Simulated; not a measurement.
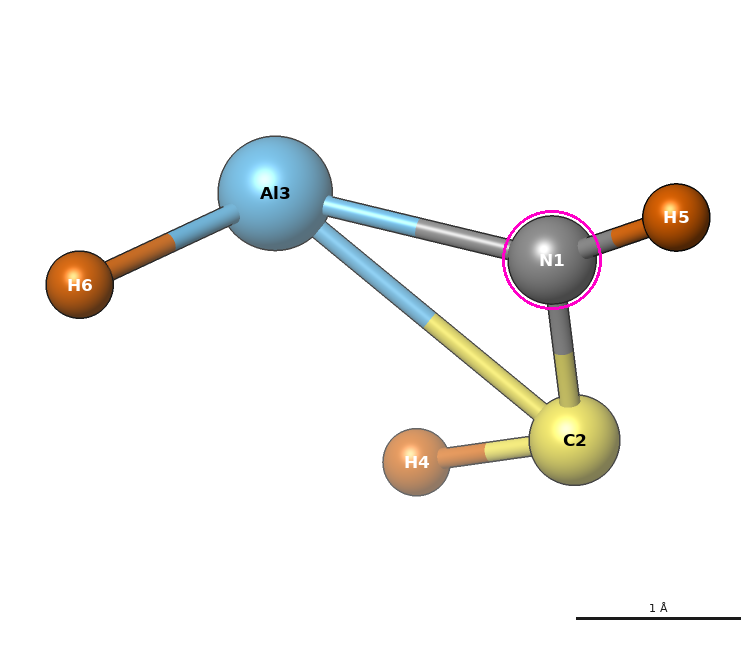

Orthographic view. Distant atoms are faded towards the background colour. The species is neutral and a spin doublet. The geometry was computed by an optimisation with PBE0-D4/def2-TZVP. No frequency run is at hand to confirm it as a minimum.

Which atoms are bonded to the circled atom?

Answer. The circled atom is N1; it is bonded to C2, Al3, H5.

Which atom is farthest from the viewer?

Answer. H4, 1.0 Å behind the mean position.

Which two atoms are farthest apart in space?

Answer. H5 and H6, 3.68 Å.

Cost: the PBE0-D4/def2-TZVP run behind this (6 atoms in its input) took 77 s (wall time) on 2 threads of Arm Neoverse V2. The host was shared, so the time is rough. The program was a development build.
